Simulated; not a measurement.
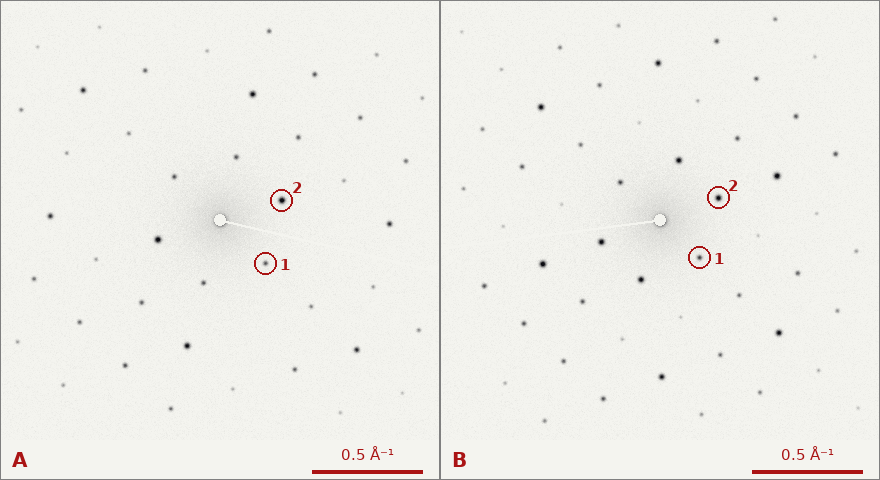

Kinematic electron diffraction patterns (200 kV, B = 0.5 Å², same scale) along [011] of the run's own cell, for the start and the end of one relaxation of Ca3Cl2 with DFT PBE, scalar-relativistic, plane waves, PAW. k mesh 12×12×6. The start is a generated model structure, and the relaxation ends in the nearest stationary point of its symmetry, not necessarily the ground state. Spot 1 is -1 0 0 and spot 2 is 0 -1 1 in both.

Start structure:

```yaml
crystal:
  lattice:
    - [4.62627, 0.00000, 0.00000]
    - [-2.31314, 4.00647, 0.00000]
    - [0.00000, 0.00000, 7.19773]
  atoms:
    - { symbol: Ca, position: [0.00000, 0.00000, 0.00000] }
    - { symbol: Ca, position: [0.33333, 0.66667, 0.64500] }
    - { symbol: Ca, position: [0.66667, 0.33333, 0.35500] }
    - { symbol: Cl, position: [0.33333, 0.66667, 0.24500] }
    - { symbol: Cl, position: [0.66667, 0.33333, 0.75500] }
```

Which pattern belongs to the start structure, and which to the relaxed one?

B is the start: its cell gives d(1) = 4.006 Å, d(2) = 3.501 Å and an angle of 64.1°. A is the relaxed structure, with d(1) = 3.483 Å (-13.1 %), d(2) = 3.367 Å (-3.8 %) and 61.1°.

Name reflections whose intensity changes strongly on relaxation.

0 2 -2 goes from 100 to 1.7 % of the strongest spot; 2 -2 2 goes from 0.89 to 70 % of the strongest spot; 3 -2 2 goes from 55 to 0.98 % of the strongest spot.

What did the relaxation do to the structure and the energy?

The volume changed by +38.2 % to 36.88 Å³ an atom; with the mean shift removed, the atoms moved by up to 1.49 Å relative to the cell; the space group stayed P-3m1 (No. 164); the free energy fell by 570 meV an atom. Relaxed cell: a = 4.022 Å, b = 4.022 Å, c = 13.163 Å, α = 90.00°, β = 90.00°, γ = 120.00°.

Run time: the PBE cell relaxation behind this (5 atoms in its input) needed 7 min of wall time on one thread of Intel Xeon 6975P-C (Granite Rapids), with a peak memory of 0.68 GiB. Launch command: `dft run input.yaml --threads 1 --pin off --max-ram 2560MiB --backend cpu --events-out ev --progress --plain --runs-dir out`. The host was shared, and the program was a development build.
